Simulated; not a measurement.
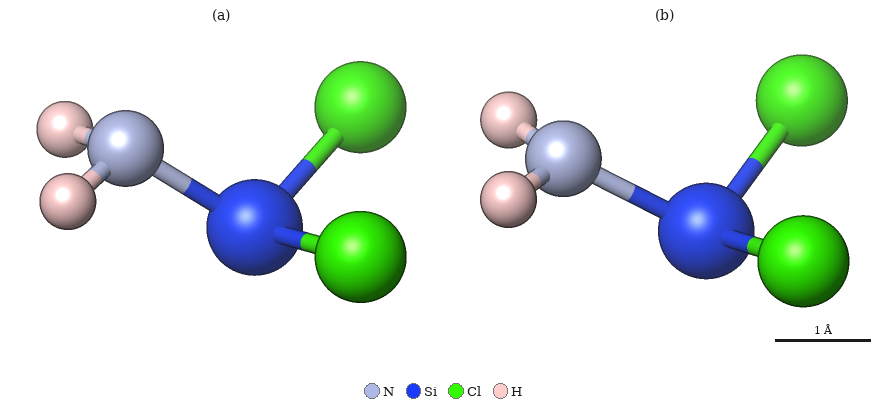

The structure of SiNH$_{2}$Cl$_{2}$ (multiplicity 2) (coarse preliminary run) before (left) and after (right) a relaxation, at one scale.

Style: ball-and-stick. Shown from a free direction.

The start comes from a force field.

Computed with UKS PBE-D4/def2-SVP. Settings: force threshold 0.03 eV/Å; at most 200 steps.

> Summarise the run.

The largest move after the best rigid fit is that of the N atom, 0.15 Å. Largest moves by element: N 0.15 Å, Cl 0.14 Å, H 0.10 Å, Si 0.10 Å. Near-neighbour distances that change, for instance: Cl–Si 2.011 → 2.097 Å, N–Si 1.667 → 1.740 Å, H–N 1.082 → 1.025 Å, H–N 1.012 → 1.025 Å. Among the angles between lasting bonds that change: H–N–H 101.5° → 111.5°, Si–N–H 110.0° → 118.6°, Cl–Si–Cl 104.2° → 111.5°. Over 7 geometry steps the energy falls by 0.383 eV. Largest force component: 3 eV/Å at the start, 0.0063 eV/Å at the end. The run took roughly 17 core-seconds on a shared host.
